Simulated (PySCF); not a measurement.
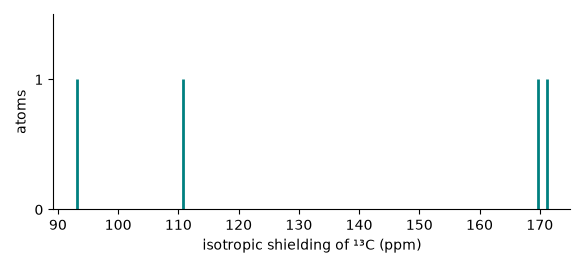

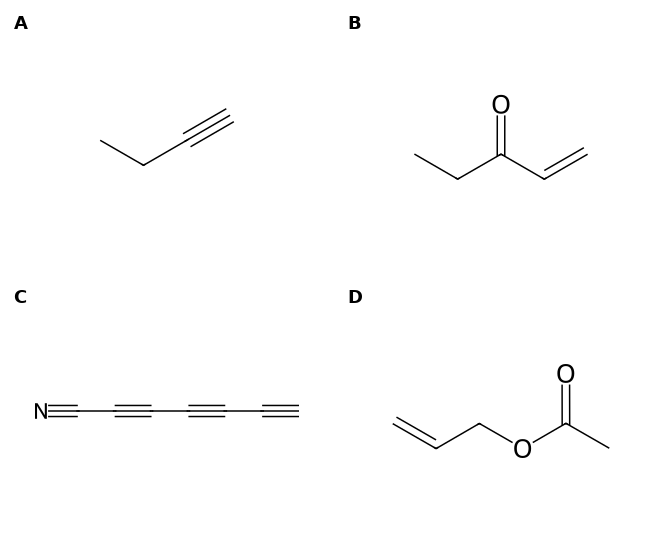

The sticks are computed shieldings of one of the molecules, for one fixed geometry (PBE0-D3(BJ)/def2-TZVP) with near-equal lines merged to their mean. Low shielding means a high chemical shift. Method: GIAO ωB97X-D/pcSseg-2 NMR shielding, non-relativistic, gas phase (PySCF 2.14.0).

### Match the spectrum to a structure.

A, `C#CCC`. Its 4 C atoms give lines at 93.1, 110.8, 169.7, 171.2 ppm.

Time and hardware: 4 timed runs behind this (wB97X-D/pcSseg-2 NMR shielding) needed 19 to 65 s of wall time each, on one thread of Arm Neoverse V2 or Intel Xeon 6975P-C. Shared hosts.
